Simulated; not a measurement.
# The band structure of RhCl₃ monolayer in an electric field

RhCl₃ monolayer, a = 5.995 Å in the plane. Computed with PBE (a plane-wave cutoff of 420 eV and 12 × 12 × 1 k-points). The field stands at right angles to the layer. Each panel has its zero at its own valence-band top.

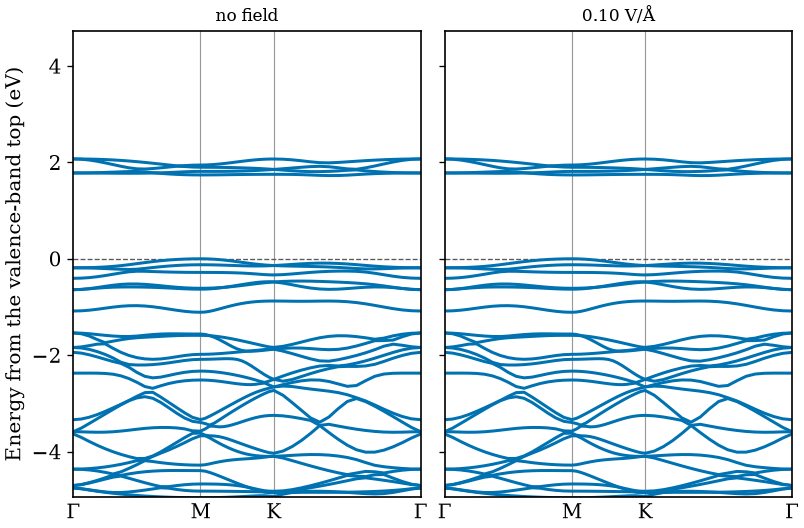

```
   field  gap on the path (eV)  smallest vertical gap (eV)  valence top                               conduction bottom
no field                  1.73                        1.74            M  between K and Γ (about 37 % of the way from K)
0.10 V/Å                  1.73                        1.74            M  between K and Γ (about 37 % of the way from K)
```

The gap on this path changes by less than 0.01 eV. PBE as a rule gives too small a gap, so the measured one is probably larger. The run leaves out spin–orbit coupling, which splits some of these bands by up to a few tenths of an eV.

Measured cost of the runs behind these results (PBE-D3(BJ), RhCl3, 8 atoms, k-mesh 12×12×1, cutoff 420 eV), all on 2 threads of Intel Xeon Platinum 8488C (Sapphire Rapids), shared host:

| run | wall time |
| --- | --- |
| SCF, bands and DOS | 41 s |
| SCF and bands | 37 s |
